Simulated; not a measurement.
# Al2FH4N: vertical spin-state energies

Which spin state of Al2FH4N lies lowest at this geometry? Aim: vertical spin-state energies, for Al2FH4N, run from a script. SMILES: [F][AlH][NH][AlH2].

Program: an electronic-structure code, driven from Python. Level of theory: PBE/def2-TZVP. These are calculated values, not measurements.

## 1. The structure

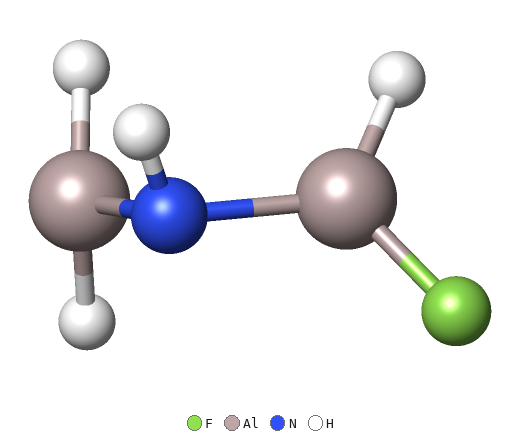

The starting structure, viewed from a chosen angle; fluorine green, aluminium light grey, nitrogen blue, hydrogen white.

No structure file is read: the coordinates are typed or built in the script.

## 2. Script

The input, spin_al2fh4n.py:

```python
"""Vertical spin-state energies of Al2FH4N."""

import dft
from ase import Atoms

BASIS_SET = "def2-TZVP"
FUNCTIONAL = "pbe"

atoms = Atoms(["F", "Al", "N", "Al", "H", "H", "H", "H"], positions=[
    (-2.6921, -1.2898, 0.5973),
    (-1.2138, -0.3086, 0.7192),
    (-0.5192, 0.5643, -0.8338),
    (1.4376, 0.1018, -0.8916),
    (-0.548, -0.0686, 2.136),
    (-0.5246, 1.6051, -0.6326),
    (2.3647, 0.704, 0.2238),
    (1.7875, -1.3653, -1.3741),
])
mol = dft.Crystal.molecule_from_ase(atoms)

job = (
    mol.calculation()
    .basis(gaussian=BASIS_SET)
    .functional(FUNCTIONAL)
)
found = {}
for unpaired in [0, 2]:
    data = job.spin("collinear", total=unpaired).run(threads=1).report
    s = unpaired / 2
    found[unpaired] = data["free_energy_ev"]
    print(f"2S+1 = {unpaired + 1}: E = {found[unpaired]:.5f} eV, <S^2> = {abs(data['mean_field']['state']['spin_squared']):.3f} (pure state {s * (s + 1):.2f})")
lowest = min(found, key=found.get)
for unpaired, e in found.items():
    print(f"multiplicity {unpaired + 1}: {23.060548 * (e - found[lowest]):.1f} kcal/mol above the lowest")
```

## 3. What the engine is handed

The engine receives this input (first run):

```yaml
crystal:
  periodic: [false, false, false]
  atoms:
    - { symbol: F, position_ang: [-2.6921, -1.2898, 0.5973] }
    - { symbol: Al, position_ang: [-1.2138, -0.3086, 0.7192] }
    - { symbol: "N", position_ang: [-0.5192, 0.5643, -0.8338] }
    - { symbol: Al, position_ang: [1.4376, 0.1018, -0.8916] }
    - { symbol: H, position_ang: [-0.548, -0.0686, 2.136] }
    - { symbol: H, position_ang: [-0.5246, 1.6051, -0.6326] }
    - { symbol: H, position_ang: [2.3647, 0.704, 0.2238] }
    - { symbol: H, position_ang: [1.7875, -1.3653, -1.3741] }
basis:
  gaussian:
    orbitals: def2-TZVP
hamiltonian:
  xc: pbe
magnetization:
  spin_polarized: true
  initial_magnetization: 0.0
```

## 4. The run

Launch:

```console
$ python spin_al2fh4n.py
```

The log of the run:

```text
2S+1 = 1: E = -17458.16767 eV, <S^2> = 0.000 (pure state 0.00)
2S+1 = 3: E = -17455.02147 eV, <S^2> = 2.006 (pure state 2.00)
multiplicity 1: 0.0 kcal/mol above the lowest
multiplicity 3: 72.6 kcal/mol above the lowest
```

It took 18 s on 1 thread of Arm Neoverse V2, shared host; peak memory 0.34 GiB.

## 5. Inputs of later runs

The engine's inputs for the other runs:

Run 2, against run 1:

```diff
@@ -19 +19 @@
-  initial_magnetization: 0.0
+  initial_magnetization: 2.0
```

## 6. What each run gave

From the records of these 2 runs:

| run | 2S+1 | energy from run 1 (eV) | <S²> | SCF cycles | CPU time (s) |
| --- | --- | --- | --- | --- | --- |
| 1 | 1 | 0.0000 | 0.00 | 19 | 5.5 |
| 2 | 3 | 3.1462 | 2.01 | 58 | 12 |

## 7. Results

```
        quantity             value
   runs compared                 2
          lowest  run 1 (2S+1 = 1)
next above it by          3.146 eV
```

In words: In order: multiplicity 1 (+0.00 eV) and multiplicity 3 (+3.15 eV), all at the one geometry. The geometry is a force-field or estimated start, not a minimum of this method, and the basis set is short of its limit. All parts are taken at fixed geometry, without zero-point energy.
